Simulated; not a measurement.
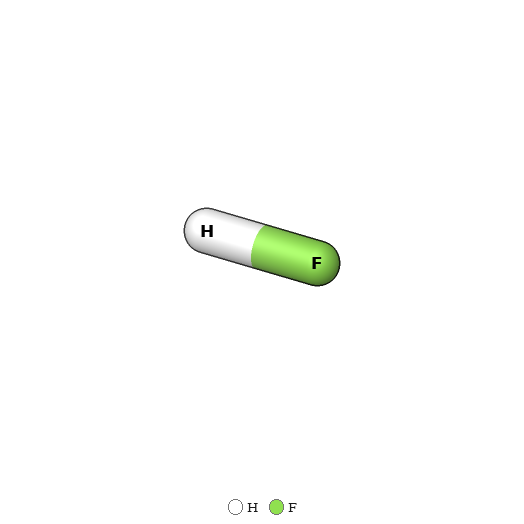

Source: calculation with the program.

The picture shows a molecular structure as a stick model. Every bond is drawn as one stick, whatever its order.

Describe the molecule.

The molecule is HF. The point group is C∞v.

Timing: the PBE0-D4/def2-TZVP relaxation behind this (2 atoms in its input) took 0.6 s of wall time on 4 threads (processor not recorded). The program was a development build.
